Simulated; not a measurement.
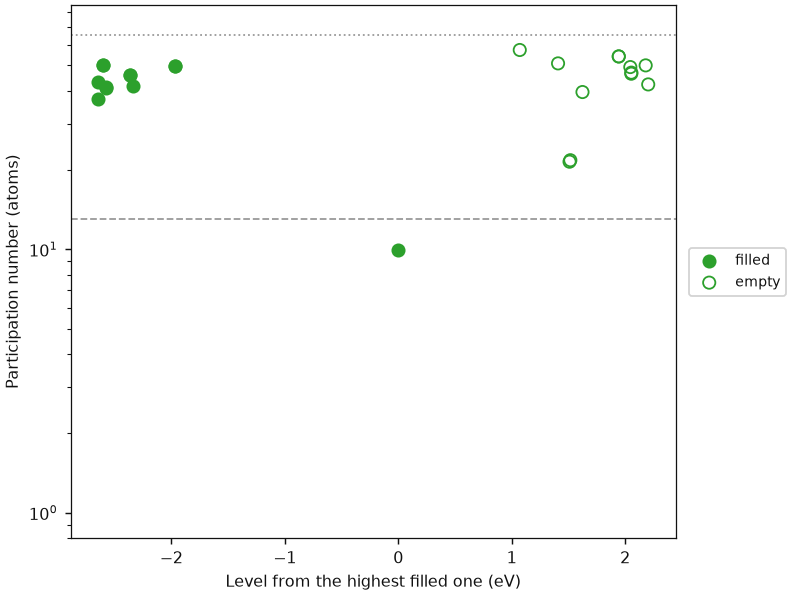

Levels near the gap of a 65-atom cell against the number of atoms over which each spreads (dotted: all atoms; dashed: a fifth of them). Host ZnSe with interstitial Zn.

Structure: Zn₃₃Se₃₂ (defect cell), 65 atoms in the cell.

DFT, r2SCAN, PAW, plane waves, one k point, (0.25, 0.25, 0.25), 500 eV cutoff.

> Which of these levels are localised (under the dashed line)?

1 of the 24 levels shown spreads over less than a fifth of the cell: 0.00 eV (filled, over about 10 atoms, mostly Zn).

> How far apart are the highest filled and the lowest empty level?

The lowest empty level lies 1.07 eV above the highest filled one.

One k point in a finite cell, so levels carry errors of tenths of an eV.

Timing: the r2SCAN single point behind this (65 atoms in its input) took 11 s of wall time on one NVIDIA H100 GPU, with 4 threads of AMD EPYC 7R13. The host was shared, so the time is rough. The program was a development build.
